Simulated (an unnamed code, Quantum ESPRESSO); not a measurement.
# 1T-PtSe2, 1 layer against a metal electrode: the electrode's level over the Fermi level at a withheld member of a series

How the rows were computed: Quantum ESPRESSO 7.5, PBE, GBRV ultrasoft. The slab is relaxed neutral under PBE-D3(BJ), then held. ESM with bc3: vacuum below and a metal electrode about 6 Å above the top atoms. Fermi-Dirac smearing of 0.004 Ry and a dense mesh. Charges are set per cell from the starting area. The series steps the charge of the slab (positive: electrons removed).

```tsv
charge of the slab	electrode's level over the Fermi level (eV)
1 ×10¹³ e/cm²	6.361
2 ×10¹³ e/cm²	7.269
3 ×10¹³ e/cm²	8.166
4.5 ×10¹³ e/cm²	9.505
7 ×10¹³ e/cm²	11.736
8 ×10¹³ e/cm²	12.629
```

**Question.** What is the electrode's level over the Fermi level at 6 ×10¹³ e/cm²?

**Worked estimate.** The rows at 4.5 ×10¹³ e/cm² and 7 ×10¹³ e/cm² give a slope of (11.736 − (9.505))/(7 − (4.5)) = 0.8924, so a straight line gives 10.844 eV. A parabola through these and the row at 3 ×10¹³ e/cm² gives 10.844 eV.

**The withheld run.** 10.844 eV. The line misses by 0.000 and the parabola by 0.000 eV. Both misses are under 5 % of the step from the nearer row.

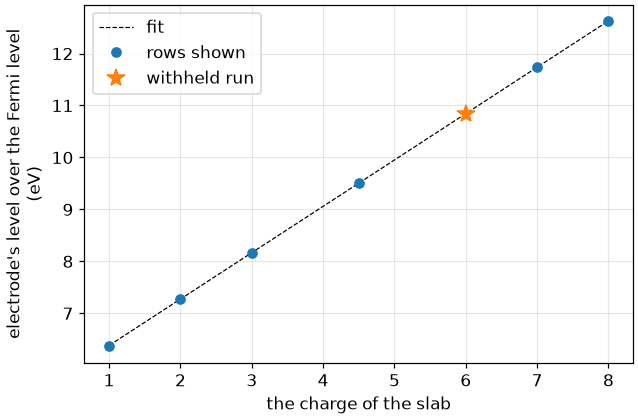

The rows shown, the fit and the withheld run.

Caveats: Vacuum fills the gap; ions don't answer the charge; added electrons can spill towards the electrode at the most negative charges. Charges count on the starting cell, which the relaxation changed by some per cent. Members without a usable value, or on the other side of zero field or charge, are not listed.

Measured cost of this study's runs, whether or not they are used above (Quantum ESPRESSO's pw.x, SCF, PBE, PtSe2, 3 atoms, k-mesh 24×24×1, cutoff 40 Ry): 10 runs, 61 to 81 s each, on 4 MPI ranks of AMD EPYC 7B13 (Zen 3), shared host.

[Logs are printed without paths, hosts, clocks, repeated set-up lines and the standing remarks that a program may print on its own settings, such as how far it seeks lower states.]
